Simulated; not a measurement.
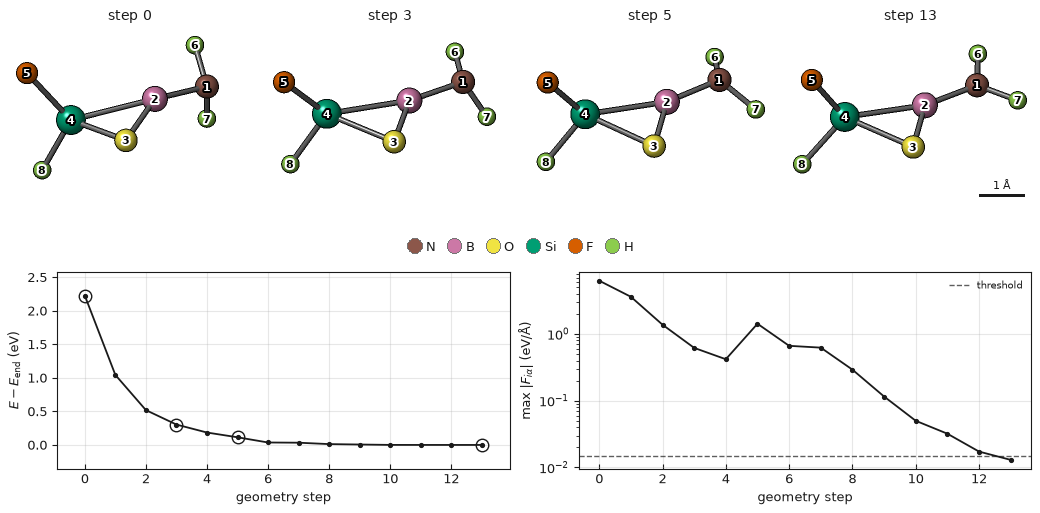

Frames of a relaxation of BSiNH3OF, marked on the history of the run. Style: ball-and-stick. Shown at a tilt.

The run was meant to prepare an end point of a later path (inversion) calculation, from a guessed geometry; whether the relaxed structure still is that end point isn't judged here.

All numbers below come from an electronic-structure code, RKS revPBE/6-31G*.

Input
```yaml
crystal:
  periodic: [false, false, false]
  atoms:
    - { symbol: "N", position_ang: [0.7111, 1.0834, 1.3987] }
    - { symbol: B, position_ang: [0.2349, -0.1326, 0.6475] }
    - { symbol: O, position_ang: [0.5992, -1.3438, -0.0871] }
    - { symbol: Si, position_ang: [-0.5319, -0.761, -1.0445] }
    - { symbol: F, position_ang: [-1.9651, -1.7542, -0.8601] }
    - { symbol: H, position_ang: [-0.2055, 1.6988, 1.5579] }
    - { symbol: H, position_ang: [1.2783, 1.6841, 0.7293] }
    - { symbol: H, position_ang: [-0.0288, -0.5317, -2.3975] }
basis:
  gaussian: { orbitals: "6-31G*" }
hamiltonian:
  xc: revpbe
relax:
  f_tol: 0.015
  max_steps: 40
output:
  orbitals: {}
```

Launched with:
```bash
dft run input.yaml --threads 1 --pin off --max-ram 2048MiB --backend cpu --events-out ev --progress --plain --runs-dir out
```

Q: What happens along the run?

A: The energy falls by 2.226 eV in 13 geometry steps. Largest force component: 6.3 eV/Å at the start, 0.013 eV/Å at the end. H7 moves most after the best rigid fit: 1.20 Å. Largest moves by element: H 1.20 Å, B 0.55 Å, O 0.44 Å, F 0.29 Å, N 0.28 Å, Si 0.16 Å. Among the contacts that change: O3–Si4 1.592 → 1.759 Å, Si4–F5 1.753 → 1.633 Å, N1–B2 1.507 → 1.400 Å, N1–H6 1.115 → 1.015 Å. Among the angles between lasting bonds that change: N1–B2–Si4 144.3° → 165.0°, B2–N1–H6 104.9° → 122.9°, B2–N1–H7 108.1° → 122.5°. Among other motions, torsion angles change about B2–O3 by about 45°. From step 0 to 3: H7 moves most (0.60 Å), energy −1.922 eV. From step 3 to 5: H7 moves most (0.39 Å), energy −0.190 eV. From step 5 to 13: H7 moves most (0.25 Å), energy −0.114 eV.

Timing: the revPBE/6-31G* relaxation behind this (8 atoms in its input) took 53 s of wall time on one thread (processor not recorded). The program was a development build.
